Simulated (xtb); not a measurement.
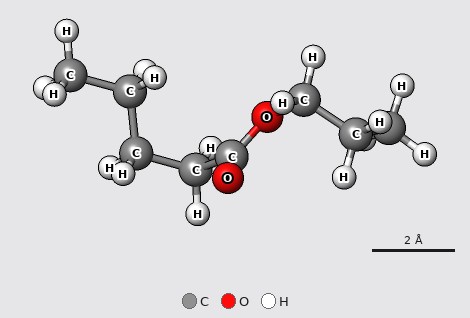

*The structure as given in the input (ball-and-stick view, seen at a tilt).*

Bond lengths as drawn: C–C 1.51 to 1.53 Å, C–H 1.09 to 1.10 Å and C–O 1.20 to 1.43 Å.

**Run report: C₈H₁₆O₂, polarizability calculation**

- system: C₈H₁₆O₂ (propyl valerate), SMILES CCCCC(=O)OCCC
- method: PTB (xtb 6.7.1 later snapshot)

The geometry comes from this level: GFN2-xTB.

**The input (input.xyz)**
```
26
C8H16O2
C     -2.33943     0.53049    -3.23829
C     -1.46960     0.02483    -2.09423
C     -2.28361    -0.19319    -0.82093
C     -1.42833    -0.76563     0.31454
C     -0.38310     0.24225     0.73487
O     -0.61983     1.30571     1.24540
O      0.84693    -0.18998     0.43990
C      1.93955     0.66695     0.77130
C      2.42643     0.42811     2.19852
C      2.98158    -0.97925     2.37832
H     -3.12514    -0.18675    -3.46622
H     -1.74231     0.68163    -4.13440
H     -2.80593     1.47638    -2.97266
H     -0.67561     0.74804    -1.89596
H     -0.99552    -0.91561    -2.38526
H     -2.71128     0.75625    -0.49309
H     -3.10501    -0.88240    -1.02828
H     -0.93288    -1.68321    -0.00215
H     -2.06358    -0.97189     1.17764
H      2.72268     0.43060     0.04752
H      1.61920     1.70748     0.65272
H      3.19650     1.16767     2.42373
H      1.59051     0.59087     2.88150
H      3.84703    -1.13159     1.73703
H      3.28337    -1.13966     3.41021
H      2.22736    -1.71808     2.11827
```

Launch command:
```bash
xtb input.xyz --ptb --alpha --chrg 0 > xtb.out 2> xtb.err
```

**Output**
```
* xtb version 6.7.1
   ID    Z sym.   atoms
    1    6 C      1-5, 8-10
    2    8 O      6, 7
    3    1 H      11-26

           -------------------------------------------------
          |                Calculation Setup                |
           -------------------------------------------------

          program call               : xtb input.xyz --ptb --alpha --chrg 0
          coordinate file            : input.xyz
          omp threads                :                     1

           -------------------------------------------------
          |                      P T B                      |
           -------------------------------------------------

                              @@@ @

          ...................................................
          :                      SETUP                      :
          :.................................................:
          :  # atomic orbitals                 210          :
          :  # shells                           98          :
          :  # electrons                        60          :
          :  # open shells                       0          :
          :  max. iterations                     2          :
          :  Hamiltonian                       PTB          :
          :  PC potential                    false          :
          :  electronic temp.          300.0000000     K    :
          :  -> integral cutoff          0.2500000E+02      :
          :  verbosity level                     2          :
          ...................................................

          --- Calculation progress: ---
              1st iteration...
              2nd iteration...
          --- Two-step SCF done. ---

           -------------------------------------------------
          |                Property Printout                |
           -------------------------------------------------

    * Orbital Energies and Occupations

         #    Occupation            Energy/Eh            Energy/eV
      -------------------------------------------------------------
         1        2.0000           -1.3668740             -37.1945
       ...           ...                  ...                  ...
        18        2.0000           -0.5311260             -14.4527
        19        2.0000           -0.5185896             -14.1115
        20        2.0000           -0.5073338             -13.8053
        21        2.0000           -0.4997531             -13.5990
        22        2.0000           -0.4850226             -13.1981
        23        2.0000           -0.4774948             -12.9933
        24        2.0000           -0.4627547             -12.5922
        25        2.0000           -0.4570852             -12.4379
        26        2.0000           -0.4474356             -12.1753
        27        2.0000           -0.4440830             -12.0841
        28        2.0000           -0.4314998             -11.7417
        29        2.0000           -0.4256041             -11.5813
        30        2.0000           -0.3927859             -10.6882 (HOMO)
        31                          0.0917721               2.4972 (LUMO)
        32                          0.1656516               4.5076
        33                          0.1759626               4.7882
        34                          0.1902550               5.1771
        35                          0.2123852               5.7793
        36                          0.2301704               6.2633
        37                          0.2451784               6.6716
        38                          0.2530807               6.8867
        39                          0.2611761               7.1070
        40                          0.2686319               7.3098
        41                          0.2705173               7.3611
       ...                                ...                  ...
       210                        372.2841017           10130.3660
      -------------------------------------------------------------
                  HL-Gap            0.4845580 Eh           13.1855 eV
             Fermi-level            0.0000000 Eh            0.0000 eV

    * Atomic partial charges (q)     Shell populations (p)
    ------------------------------------------------------------------------------------
      #  sym   q                     1          2          3          4          5
    ------------------------------------------------------------------------------------
      1  C    -0.13819               0.53758    0.26567    2.22174    0.87649    0.23670
      2  C    -0.08397               0.52911    0.25276    2.18635    0.80577    0.30998
      3  C    -0.07666               0.53149    0.25340    2.18344    0.80128    0.30705
      4  C    -0.08511               0.54014    0.25723    2.21239    0.80072    0.27464
      5  C    -0.01362               0.54737    0.21976    1.95497    0.60218    0.68934
      6  O    -0.15608               1.12681    0.40126    3.40920    1.15283    0.06599
      7  O    -0.01438               1.08357    0.33757    3.41403    1.06938    0.10983
      8  C    -0.03417               0.53661    0.25537    2.12463    0.73381    0.38376
      9  C    -0.07956               0.53238    0.25422    2.19485    0.80129    0.29682
     10  C    -0.13644               0.53744    0.26597    2.22222    0.87518    0.23563
     11  H     0.04812               0.67327    0.13611    0.14250
     12  H     0.05181               0.67246    0.13233    0.14340
     13  H     0.05011               0.67222    0.13556    0.14212
     14  H     0.04665               0.67589    0.14062    0.13684
     15  H     0.04327               0.67707    0.14181    0.13785
     16  H     0.05080               0.67244    0.14134    0.13543
     17  H     0.04777               0.67364    0.14038    0.13822
     18  H     0.05523               0.66741    0.13882    0.13854
     19  H     0.06529               0.66190    0.13122    0.14159
     20  H     0.05340               0.67692    0.14017    0.12951
     21  H     0.05111               0.67489    0.14198    0.13201
     22  H     0.05105               0.67189    0.13721    0.13985
     23  H     0.05183               0.67186    0.13955    0.13676
     24  H     0.04828               0.67346    0.13576    0.14251
     25  H     0.05304               0.67223    0.13181    0.14292
     26  H     0.05043               0.67195    0.13549    0.14213
    ------------------------------------------------------------------------------------
      total:   0.00000

Wiberg/Mayer (AO) data.
largest (>0.10) Wiberg bond orders for each atom

 ---------------------------------------------------------------------------
     #   Z sym  total        # sym  WBO       # sym  WBO       # sym  WBO
 ---------------------------------------------------------------------------
     1   6      3.957 --     2      1.003    11      0.987    12      0.986
                            13      0.984
     2   6      3.971 --     3      1.017     1      1.003    15      0.977
                            14      0.974
     3   6      3.981 --     2      1.017     4      0.987    17      0.977
                            16      0.974
     4   6      3.960 --     3      0.987    18      0.985    19      0.975
                             5      0.963
     5   6      4.026 --     6      1.907     7      1.199     4      0.963
     6   8      2.033 --     5      1.907
     7   8      2.281 --     5      1.199     8      0.967
     8   6      3.960 --     9      0.996    21      0.980    20      0.979
                             7      0.967
     9   6      3.948 --    10      1.000     8      0.996    22      0.978
                            23      0.972
    10   6      3.957 --     9      1.000    24      0.988    25      0.987
                            26      0.983
    11   1      1.007 --     1      0.987
    12   1      1.005 --     1      0.986
    13   1      1.004 --     1      0.984
    14   1      0.994 --     2      0.974
    15   1      1.006 --     2      0.977
    16   1      0.991 --     3      0.974
    17   1      1.005 --     3      0.977
    18   1      1.001 --     4      0.985
    19   1      0.999 --     4      0.975
    20   1      1.005 --     8      0.979
    21   1      0.983 --     8      0.980
    22   1      1.012 --     9      0.978
    23   1      0.992 --     9      0.972
    24   1      1.007 --    10      0.988
    25   1      1.002 --    10      0.987
    26   1      0.997 --    10      0.983
 ---------------------------------------------------------------------------

Topologies differ in total number of bonds
Writing topology from bond orders to xtbtopo.mol

 --------------------------------------
    Molecular dipole moment (a.u.)
    X        Y        Z
 --------------------------------------
    0.4356  -0.5922  -0.3031
 --------------------------------------
    Total dipole moment (a.u. / Debye):
    0.7952   2.0211

 --------------------------------------
    Molecular quadrupole tensor: (a.u.)
         X         Y         Z
    X    4.4031
    Y    9.8266   -3.6156
    Z    3.0637   -4.8266   -0.7876

 --------------------------------------
    Numerical polarizability tensor: (a.u.)
         X         Y         Z
    X   98.8088   -0.7988    3.2687
    Y   -0.7988   90.2309    1.0719
    Z    3.2687    1.0719   91.1578
 --------------------------------------
    Total isotropic dipole polarizability (a.u. / Å³):
   93.3992  13.8403

------------------------------------------------------------------------
------------------------------------------------------------------------
 total:
 *  cpu-time:     0 d,  0 h,  0 min,  0.196 sec
 * ratio c/w:     1.000 speedup
 SCF:
 *  cpu-time:     0 d,  0 h,  0 min,  0.195 sec
 * ratio c/w:     1.000 speedup
```

**Standard error**
```
normal termination of xtb
```

**Key numbers**

| quantity | value |
| --- | --- |
| outcome | converged |
| electrons treated | 60 |
| HOMO | −10.69 eV |
| LUMO | 2.50 eV |
| dipole moment | 2.02 D |
| hardware | 1 thread of Arm Neoverse V2, 24 GiB of memory available, shared host |
| peak memory | 0.072 GiB |
